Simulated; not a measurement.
# AgC (built on the sites of a database entry of TlC): a soft mode frozen in, part 2 of 3

Wanted: the energy along a soft mode of AgC (built on the sites of a database entry of TlC) and the structure at the end.

DFT LDA, scalar-relativistic, plane waves, PAW.

So far, highest frequency on the path or at a solved wavevector (cm⁻¹): step 2 (the dispersion) 521. Also lowest frequency on the path (cm⁻¹): step 2 -631.

The structure was built from a prototype and need not be the compound's stable phase.

## (4) The mode frozen in, largest atomic shift 0.6 Å

The atoms are moved along the unstable eigenvector, the largest shift by 0.6 Å, with the cell fixed.

File input.yaml:

```yaml
crystal:
  lattice:
    - [-3.0451901394, 3.0451901394, 0.0]
    - [-3.0451901394, -3.0451901394, -2.6454642229]
    - [-3.0451901394, -3.0451901394, 2.6454642229]
  atoms:
    - { symbol: Ag, position: [0.0, 0.4275, 0.5725] }
    - { symbol: Ag, position: [0.5, 0.1771667159, 0.3228332841] }
    - { symbol: Ag, position: [0.0, 0.9275, 0.0725] }
    - { symbol: Ag, position: [0.5, 0.6778332841, 0.8221667159] }
    - { symbol: C, position: [0.5, 0.4275, 0.5725] }
    - { symbol: C, position: [0.0, 0.064098353, 0.435901647] }
    - { symbol: C, position: [0.5, 0.9275, 0.0725] }
    - { symbol: C, position: [0.0, 0.790901647, 0.709098353] }
kpoints:
  mp_grid: { grid: [8, 8, 8] }
hamiltonian:
  xc: lda
scf:
  occupations: { method: methfessel_paxton, width: 0.15 }
output:
  forces: true
  stress: true
  eigenvalues: true
```

Command:

```sh
$ dft run input.yaml --threads 4 --pin off --max-ram 7168MiB --backend cpu --events-out ev --progress --plain --runs-dir out
```

Numbers of over 12 decimals in the logs are rounded to 6 here.

Output:

```text
[...]
Crystal: 8 atoms, lattice volume = 98.127 Å³
Basis set: ecut = 420 eV, 1905 PW (Γ)
Bands: 56, of which v1, the nominal top of the filled ones, is band 46 counted from 1 (45 counted from 0)
Symmetry: 8 space group operations
[...]
k-points: 105 of 512
[...]
k-point 0: bands = [... 42 lower, 12.5685, 13.2625, 13.4750, 14.3113, 14.6185, 16.4088, 16.5716, 16.8375, ... 6 higher]
  k-point 1: bands = [... 42 lower, 12.7796, 13.3459, 13.5170, 14.4310, 14.5179, 15.9066, 16.3549, 16.9533, ... 6 higher]
  k-point 2: bands = [... 42 lower, 13.0149, 13.5906, 13.6230, 14.2568, 14.6341, 15.3372, 16.2284, 16.3265, ... 6 higher]
  k-point 104: bands = [... 42 lower, 12.3622, 12.8120, 14.6015, 15.8193, 16.1143, 16.6221, 16.8720, 17.1858, ... 6 higher]
[key lines of the parts left out:]
SCF converged after 8 iterations
Free energy (F): -30790.302054 eV
Fermi energy:    14.857592 eV
P = ⅓ Tr σ = -2.2227 GPa (-22.227 kbar)
```

It took 7.1 s on 4 threads of Arm Neoverse V2, shared host; peak memory 0.67 GiB; 27 s of CPU time.

Numbers from this step:

```yaml
pressure: -2.223 GPa
energy_from_the_undistorted_cell: -492.2 meV/atom
```

The energy, extrapolated to zero smearing, is -492.23 meV/atom against the undistorted cell.

The run ends at a pressure of -2.22 GPa, with forces up to 3.5 eV/Å.

## (5) Energy along the mode, all amplitudes (two of the runs are shown above)

An imaginary frequency means negative curvature, so the energy should fall and then rise again as anharmonic terms take over.

This step gave:

```yaml
depth_at_the_lowest_point_sampled: 492.2 meV/atom
largest_atomic_shift_at_that_point: 0.6 Å
```

The energy from the parent by largest atomic shift:

| largest atomic shift (Å) | energy from the parent (meV/atom) |
| --- | --- |
| 0.000 | 0 |
| 0.040 | -3.28 |
| 0.080 | -12.8 |
| 0.140 | -38.4 |
| 0.220 | -90.6 |
| 0.320 | -176 |
| 0.450 | -318 |
| 0.600 | -492 |

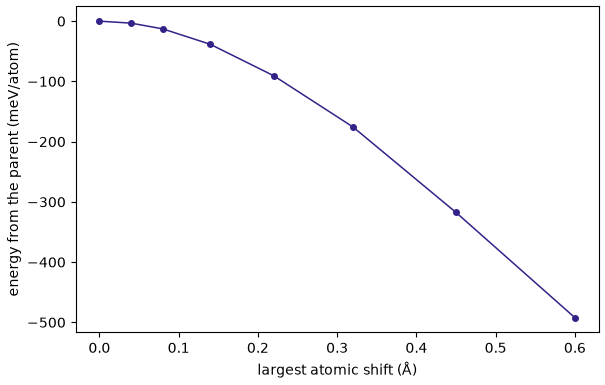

Energy from the parent, plotted against largest atomic shift.

Displacement at unit largest shift by atom:

```
atom  x (Å)  y (Å)  z (Å)  size
 Ag1   0.00   0.00   0.00  0.00
 Ag2   0.00   0.00   0.00  0.00
 Ag3   0.00   0.00   0.00  0.00
 Ag4   0.00   0.00   0.00  0.00
  C5   0.00   0.00   0.00  0.00
  C6   0.00   0.00   1.00  1.00
  C7   0.00   0.00   0.00  0.00
  C8   0.00   0.00  -1.00  1.00
```

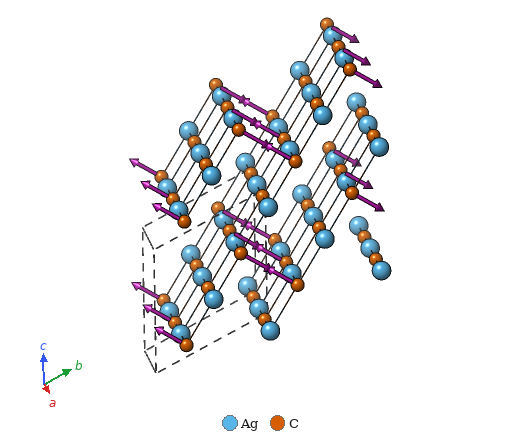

Displacement at unit largest shift as arrows, the longest 1 Å. 2×2×2 cells are drawn. Some periodic images of atoms are drawn too.

The lowest of the steps tried is the last one, at 0.6 Å, 492 meV/atom below the parent; the bottom of the well need not coincide with a step.

## (6) Relaxation from the frozen mode

Starting from the lowest point found, all atoms and the cell are let go, so that strain and other modes of the same symmetry can join in.

Changes to input.yaml since step 4:

```diff
@@ -24 +24,6 @@
   eigenvalues: true
+relax:
+  adjacent_minimum: "off"
+  f_tol: 0.002
+  max_steps: 120
+  cell: { stress_tol: 0.03 }
```

Output:

```text
[...]
Crystal: 8 atoms, lattice volume = 98.127 Å³
Basis set: ecut = 420 eV, 1905 PW (Γ)
Bands: 56, of which v1, the nominal top of the filled ones, is band 46 counted from 1 (45 counted from 0)
Symmetry: 8 space group operations
[...]
k-points: 105 of 512
[...]
SCF iter   1: F=—  HF=-30790.408431 eV  |F-HF|=—  |Δ(HF+E_count)|=         —  Δρ=2.04e-2  dr2=5.16e-1  ethr=1.77e-3  ⟨swp⟩=5.6  Hψ=19406  notcnv=0  defer=8
[...]
SCF iter   8: F=-30790.302054 eV  HF=-30790.302054 eV  |F-HF|=3.04e-8  |Δ(HF+E_count)|=   3.10e-8  S|Δr|=    0.00e0  Δρ=5.51e-6  dr2=4.55e-8  ethr=1.09e-10  ⟨swp⟩=9.2  Hψ=21477  notcnv=0
SCF 1 converged in 8 iterations: F = -30790.302054 eV  dr2 = 4.55e-8
[...]
relax step   1: F+E_penalty+E_count = -30790.30205418 eV  Δ(F+E_penalty+E_count) = +0.000e0 eV  max|allowed force component| = 3.474e0 eV/Å  Δτ_max = 0.0000 Å  P = -2.223 GPa  Ω = 98.127 Å³  (8 SCF iters, dr2 threshold 1.00e-7 eV, accepted)
Crystal: 8 atoms, lattice volume = 99.999 Å³
Basis set: ecut = 420 eV, 1945 PW (Γ)
[...]
iter 1 solved again at ethr=5.09e-5 eV; its pass at ethr=3.10e-3 eV (dr2=4.68e-2 eV) is discarded
[...]
SCF iter   6: F=-30790.598741 eV  HF=-30790.598741 eV  |F-HF|=2.06e-7  |Δ(HF+E_count)|=   3.98e-7  S|Δr|=    0.00e0  Δρ=1.55e-5  dr2=2.80e-7  ethr=8.70e-10  ⟨swp⟩=5.9  Hψ=22836  notcnv=0
SCF 2 converged in 6 iterations: F = -30790.598741 eV  dr2 = 2.80e-7
relax step   2: F+E_penalty+E_count = -30790.59874112 eV  Δ(F+E_penalty+E_count) = -2.967e-1 eV  max|allowed force component| = 1.984e0 eV/Å  Δτ_max = 0.0548 Å  P = -2.186 GPa  Ω = 99.999 Å³  energy of the carried Pulay correction = -3.076e-3 eV  (6 SCF iters, dr2 threshold 8.00e-7 eV, accepted)
Crystal: 8 atoms, lattice volume = 99.078 Å³
[...]
SCF iter   6: F=-30790.606224 eV  HF=-30790.606224 eV  |F-HF|=4.37e-7  |Δ(HF+E_count)|=   2.09e-6  S|Δr|=    0.00e0  Δρ=3.03e-5  dr2=7.34e-7  ethr=8.70e-10  ⟨swp⟩=7.7  Hψ=26375  notcnv=0
SCF 3 converged in 6 iterations: F = -30790.606224 eV  dr2 = 7.34e-7
relax step   3: F+E_penalty+E_count = -30790.60622370 eV  Δ(F+E_penalty+E_count) = -7.483e-3 eV  max|allowed force component| = 3.015e0 eV/Å  Δτ_max = 0.0678 Å  P = +4.571 GPa  Ω = 99.078 Å³  energy of the carried Pulay correction = -1.570e-3 eV  (6 SCF iters, dr2 threshold 8.00e-7 eV, accepted)
[... from here on, the SCF cycles and remarks between the steps are left out ...]
relax step   4: F+E_penalty+E_count = -30790.69637182 eV  Δ(F+E_penalty+E_count) = -9.015e-2 eV  max|allowed force component| = 9.802e-2 eV/Å  Δτ_max = 0.0203 Å  P = -0.826 GPa  Ω = 101.440 Å³  energy of the carried Pulay correction = -5.406e-3 eV  (6 SCF iters, dr2 threshold 8.00e-7 eV, accepted)
relax step   5: F+E_penalty+E_count = -30790.69949130 eV  Δ(F+E_penalty+E_count) = -3.119e-3 eV  max|allowed force component| = 6.252e-3 eV/Å  Δτ_max = 0.0087 Å  P = +0.009 GPa  Ω = 100.927 Å³  energy of the carried Pulay correction = -4.581e-3 eV  (5 SCF iters, dr2 threshold 8.00e-7 eV, accepted)
relax step   6: F+E_penalty+E_count = -30790.69956252 eV  Δ(F+E_penalty+E_count) = -7.121e-5 eV  max|allowed force component| = 1.942e-3 eV/Å  Δτ_max = 0.0006 Å  P = +0.003 GPa  Ω = 100.896 Å³  energy of the carried Pulay correction = -4.530e-3 eV  (4 SCF iters, dr2 threshold 1.06e-8 eV, accepted)
relax step   7: F+E_penalty+E_count = -30790.70877362 eV  Δ(F+E_penalty+E_count) = -9.211e-3 eV  max|allowed force component| = 1.314e-2 eV/Å  Δτ_max = 0.0000 Å  P = +0.131 GPa  Ω = 100.896 Å³  stress off target by 3.48e-1 GPa  SCF on the basis re-selected at this cell (its energy is not comparable with the rows above)  (7 SCF iters)
relax step   8: F+E_penalty+E_count = -30790.70892184 eV  Δ(F+E_penalty+E_count) = -1.482e-4 eV  max|allowed force component| = 1.668e-3 eV/Å  Δτ_max = 0.0024 Å  P = +0.036 GPa  Ω = 101.149 Å³  energy of the carried Pulay correction = -3.649e-4 eV  (4 SCF iters, dr2 threshold 3.03e-7 eV, accepted)
relax step   9: F+E_penalty+E_count = -30790.70848549 eV  Δ(F+E_penalty+E_count) = +4.364e-4 eV  max|allowed force component| = 1.656e-2 eV/Å  Δτ_max = 0.0006 Å  P = -0.221 GPa  Ω = 101.358 Å³  energy of the carried Pulay correction = -7.148e-4 eV  (6 SCF iters, dr2 threshold 1.04e-8 eV, rejected (line search))
relax step  10: F+E_penalty+E_count = -30790.70885629 eV  Δ(F+E_penalty+E_count) = +6.555e-5 eV  max|allowed force component| = 2.953e-4 eV/Å  Δτ_max = 0.0004 Å  P = +0.003 GPa  Ω = 101.201 Å³  energy of the carried Pulay correction = -4.442e-4 eV  (8 SCF iters, accepted)
[...]
SCF iter   4: F=-30790.709300 eV  HF=-30790.709300 eV  |F-HF|=1.82e-11  |Δ(HF+E_count)|=  1.31e-10  S|Δr|=    0.00e0  Δρ=1.31e-7  dr2=1.90e-11  ethr=1.00e-12  ⟨swp⟩=5.6  Hψ=31246  notcnv=0
SCF 11 converged in 4 iterations: F = -30790.709300 eV  dr2 = 1.90e-11
relax step  11: F+E_penalty+E_count = -30790.70929958 eV  Δ(F+E_penalty+E_count) = -4.433e-4 eV  max|allowed force component| = 3.929e-4 eV/Å  Δτ_max = 0.0000 Å  P = +0.003 GPa  Ω = 101.201 Å³  stress off target by 1.38e-2 GPa  SCF on the basis re-selected at this cell (its energy is not comparable with the rows above)  (4 SCF iters)
[...]
SCF converged after 4 iterations
[...]
Free energy (F): -30790.709300 eV
[...]
Internal energy: -30790.713654 eV  (E = F + TS)
E sigma→0 (E₀):  -30790.710388 eV
Entropy (-TS):   0.004355 eV (0.544 meV/atom)
Fermi energy:    14.309826 eV
[...]
--- Forces (eV/Å), atoms counted from 1 ---
  atom   1  Ag    -0.00000000     0.00000000     0.00000000
  atom   2  Ag    -0.00000000     0.00000000     0.00030501
  atom   3  Ag    -0.00000000     0.00000000     0.00000000
  atom   4  Ag     0.00000000     0.00000000    -0.00030501
  atom   5  C     -0.00000000     0.00000000     0.00000000
  atom   6  C      0.00000000     0.00000000     0.00039293
  atom   7  C     -0.00000000    -0.00000000     0.00000000
  atom   8  C      0.00000000     0.00000000    -0.00039293
  max |Σ_I F_I| component: 5.42e-20 eV/Å
--- Stress (GPa, compression-positive) ---
       -0.002907      -0.000185      -0.000000
       -0.000185      -0.002907      -0.000000
       -0.000000      -0.000000       0.013824
  P = ⅓ Tr σ = 0.0027 GPa (0.027 kbar)
--- Band table (eV; the first three rows and the last of 105) ---
  k-point 0: bands = [... 42 lower, 12.0803, 12.9725, 13.0342, 14.0034, 14.1471, 15.6447, 15.9093, 16.2422, ... 6 higher]
  k-point 1: bands = [... 42 lower, 12.1498, 12.9950, 13.0697, 13.9152, 14.2136, 15.1445, 15.7044, 16.4605, ... 6 higher]
  k-point 2: bands = [... 42 lower, 12.3021, 13.0246, 13.1907, 13.6860, 14.2316, 14.7961, 15.3489, 16.1518, ... 6 higher]
  k-point 104: bands = [... 42 lower, 11.4933, 12.5224, 13.9159, 14.9221, 15.8664, 15.9932, 15.9990, 16.3030, ... 6 higher]
--- Relaxed structure (9 steps of the walk, 8 accepted, 2 SCFs on fresh bases) ---
  F+E_penalty+E_count = -30790.70929958 eV   max|allowed force component| = 3.929e-4 eV/Å   (the final SCF, on the basis selected at the relaxed cell)
  cell:  # Å, volume = 101.2009 Å³
    - [-2.999890, 2.999890, 0.0]
    - [-2.970564, -2.970564, -2.839095]
    - [-2.970564, -2.970564, 2.839095]
  atoms:
    - { symbol: Ag, position: [0.0, 0.427500, 0.572500] }
    - { symbol: Ag, position: [0.5, 0.178529, 0.321471] }
    - { symbol: Ag, position: [0.0, 0.927500, 0.072500] }
    - { symbol: Ag, position: [0.5, 0.676471, 0.823529] }
    - { symbol: C, position: [0.5, 0.427500, 0.572500] }
    - { symbol: C, position: [0.0, 0.044451, 0.455549] }
    - { symbol: C, position: [0.500000, 0.927500, 0.072500] }
    - { symbol: C, position: [0.0, 0.810549, 0.689451] }
```

Run time: 93 s. Hardware: 4 threads; peak memory 0.71 GiB.

Step by step:

```csv
step,energy less that of the first step (eV),largest force component (eV/Å),pressure (GPa),volume (Å³)
1,0.0000,3.4741,-2.22,98.13
2,-0.2967,1.9836,-2.19,100.00
3,-0.3042,3.0147,4.57,99.08
4,-0.3943,0.0980,-0.83,101.44
5,-0.3974,0.0063,0.01,100.93
6,-0.3975,0.0019,0.00,100.90
7*,-0.4067,0.0131,0.13,100.90
8,-0.4069,0.0017,0.04,101.15
9,-0.4064,0.0166,-0.22,101.36
10,-0.4068,0.0003,0.00,101.20
11*,-0.4072,0.0004,0.00,101.20
```

Relaxation steps marked * repeat the geometry before them on a plane-wave basis chosen anew for their cell, so energy and pressure can jump there. Relaxation step 9 was tried and not accepted.

The run keeps the 8 symmetry operations that it works with, so distortions that break them were not tested.

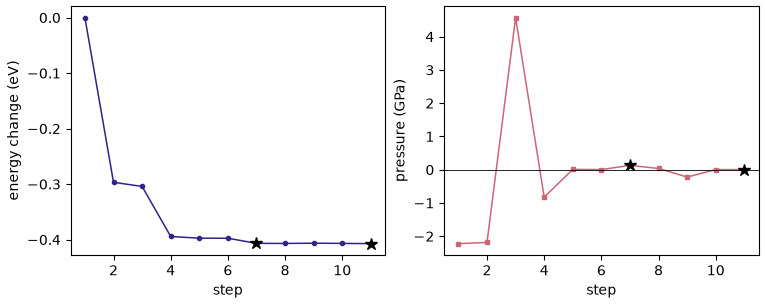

Energy and pressure along the relaxation. Stars mark steps on a basis chosen anew.

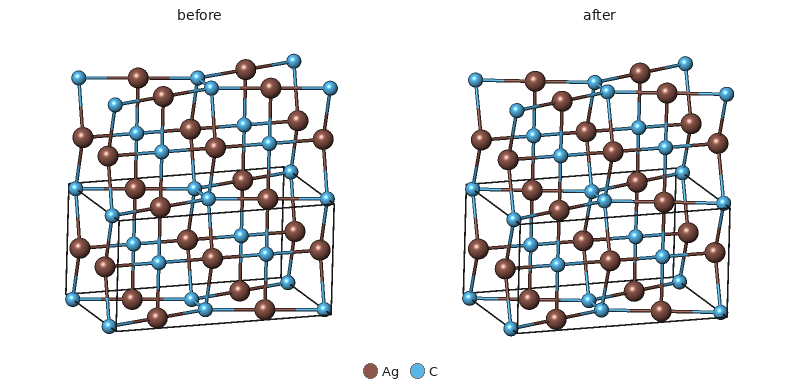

The structure before and after the relaxation, drawn at the same scale.

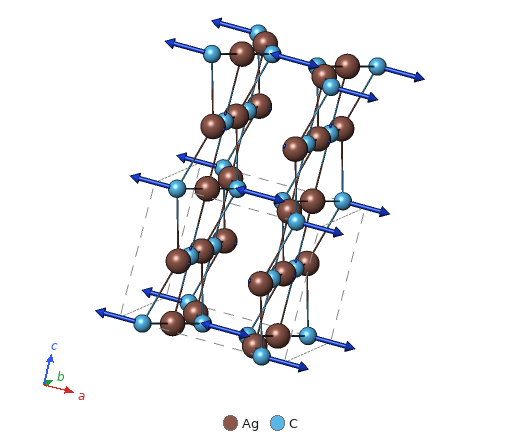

Displacements in the relaxation, exaggerated, measured against the changing cell; the longest in the cell stands for 0.11 Å. 1×1×2 conventional cells are drawn. Some periodic images of atoms are drawn too.

| conventional cell, symmetrised | before | after | change |
| --- | --- | --- | --- |
| a (Å) | 5.291 | 5.678 | +7.3 % |
| b (Å) | 8.613 | 8.402 | -2.5 % |
| c (Å) | 4.307 | 4.242 | -1.5 % |
| volume (Å³/atom) | 12.27 | 12.65 | +3.1 % |

The atoms that moved most (Å, as changes of fractional coordinates times the final cell):

```
atom     dx     dy      dz  length
  C8  0.000  0.000  -0.112   0.112
  C6  0.000  0.000   0.112   0.112
 Ag2  0.000  0.000  -0.008   0.008
 Ag4  0.000  0.000   0.008   0.008
```

The relaxed structure:

```cif
data_structure
_symmetry_space_group_name_H-M 'P 1'
_symmetry_Int_Tables_number 1
_cell_length_a 4.2425
_cell_length_b 5.0704
_cell_length_c 5.0704
_cell_angle_alpha 68.103
_cell_angle_beta 90.000
_cell_angle_gamma 90.000
_cell_volume 101.20
loop_
_atom_site_label
_atom_site_type_symbol
_atom_site_fract_x
_atom_site_fract_y
_atom_site_fract_z
_atom_site_occupancy
Ag1 Ag 0.00000 0.42750 0.57250 1
Ag2 Ag 0.50000 0.17853 0.32147 1
Ag3 Ag 0.00000 0.92750 0.07250 1
Ag4 Ag 0.50000 0.67647 0.82353 1
C5 C 0.50000 0.42750 0.57250 1
C6 C 0.00000 0.04445 0.45555 1
C7 C 0.50000 0.92750 0.07250 1
C8 C 0.00000 0.81055 0.68945 1
```

Numbers from this step:

```
pressure        : 0.002670 GPa
volume per atom : 12.65 Å³
```

The distorted start has space group Cmmm; the relaxation ends in Cmmm.

## (7) The new phase in its own primitive cell

The relaxed structure is symmetrised, reduced to its primitive cell and relaxed tightly, as its phonons need.

input.yaml, the sections that differ from step 6:

```yaml
crystal:
  lattice:
    - [2.839095285, -4.2010117921, 0.0]
    - [2.839095285, 4.2010117921, 0.0]
    - [0.0, 0.0, 4.2424849379]
  atoms:
    - { symbol: Ag, position: [0.0, 0.5, 0.0] }
    - { symbol: Ag, position: [0.2510286852, 0.2510286852, 0.5] }
    - { symbol: Ag, position: [0.5, 0.0, 0.0] }
    - { symbol: Ag, position: [0.7489713148, 0.7489713148, 0.5] }
    - { symbol: C, position: [0.0, 0.5, 0.5] }
    - { symbol: C, position: [0.1169513342, 0.1169513342, 0.0] }
    - { symbol: C, position: [0.5, 0.0, 0.5] }
    - { symbol: C, position: [0.8830486658, 0.8830486658, 0.0] }
relax:
  adjacent_minimum: "off"
  f_tol: 0.001
  max_steps: 60
  cell: { stress_tol: 0.01 }
# kpoints, hamiltonian, scf, output: as in step 6
```

Output:

```text
[...]
Crystal: 8 atoms, lattice volume = 101.201 Å³
Basis set: ecut = 420 eV, 1989 PW (Γ)
Bands: 56, of which v1, the nominal top of the filled ones, is band 46 counted from 1 (45 counted from 0)
Symmetry: 8 space group operations
[...]
k-points: 105 of 512
[...]
- [2.839447, 4.200950, 0.0]
    - [0.0, 0.0, 4.242441]
  atoms:
    - { symbol: Ag, position: [0.0, 0.5, 0.0] }
    - { symbol: Ag, position: [0.251015, 0.251015, 0.5] }
    - { symbol: Ag, position: [0.5, 0.0, 0.0] }
    - { symbol: Ag, position: [0.748985, 0.748985, 0.5] }
    - { symbol: C, position: [0.0, 0.5, 0.5] }
    - { symbol: C, position: [0.116937, 0.116937, 0.0] }
    - { symbol: C, position: [0.5, 0.0, 0.5] }
    - { symbol: C, position: [0.883063, 0.883063, 0.0] }
[key lines of the parts left out:]
SCF converged after 5 iterations
Free energy (F): -30790.709295 eV
Fermi energy:    14.307866 eV
P = ⅓ Tr σ = -0.0030 GPa (-0.030 kbar)
```

The job ended after 25 s (4 threads; peak memory 0.71 GiB).

Little changed from the start: no atom moved by 0.005 Å and no cell edge by 0.1 %.

This step gave:

```yaml
pressure: -0.003037 GPa
```

The largest force component left is 0.30 meV/Å and the pressure is -0.003 GPa, within the tolerances set. The cell now holds 12.65 Å³/atom.

[end of part 2 of 3]

[Logs are printed without paths, hosts, clocks, repeated set-up lines and the standing remarks that a program may print on its own settings, such as how far it seeks lower states.]

[Hosts, paths, dates, database ids (printed as entryN), source tags and the programs' standing remarks are cut or masked in the printed files.]
